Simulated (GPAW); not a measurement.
# MgCl₂: electron bands

A single layer of MgCl₂ with a hexagonal cell, 2.7 Å from its lowest to its highest nuclei, with a = 3.556 Å in the plane. The bands below were computed with LDA in GPAW (a plane-wave cutoff of 450 eV). Dots are the computed points. Zero is the top of the valence band.

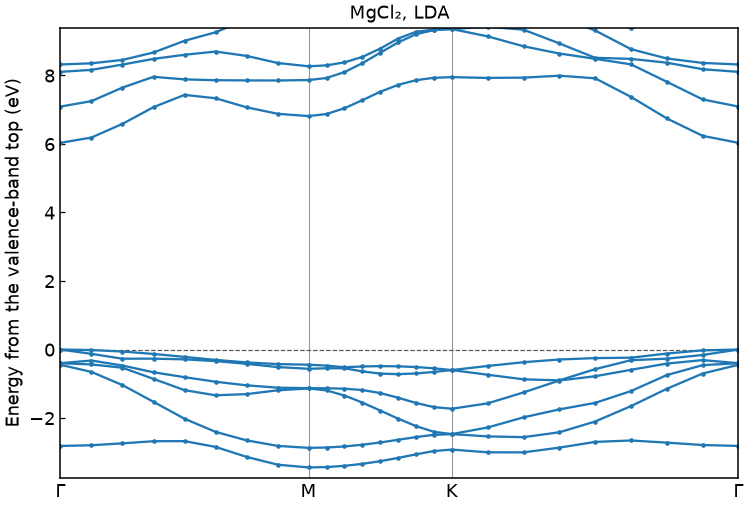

Both band edges lie at Γ on this path. The smallest gap on the path, 6.03 eV, is a vertical one to within 0.01 eV. The top valence bands (6 of them) reach down to −3.4 eV. LDA as a rule gives too small a gap, so the measured one is probably larger.

```
point  highest filled (eV)  lowest empty (eV)  difference (eV)
    Γ                 0.00               6.03             6.03
    M                −0.44               6.81             7.26
    K                −0.60               7.95             8.55
```

Measured cost of this study's runs, whether or not they are used above (GPAW, LDA, MgCl2, 3 atoms, cutoff 450 eV), all on 4 MPI ranks of Arm Neoverse V1, shared host:

| run | k-mesh | wall time |
| --- | --- | --- |
| SCF | 12×12×1 | 10 s |
| bands | – | 13 s |

Each time is that of one step. Some steps read the files of earlier runs, which need not all be listed here.
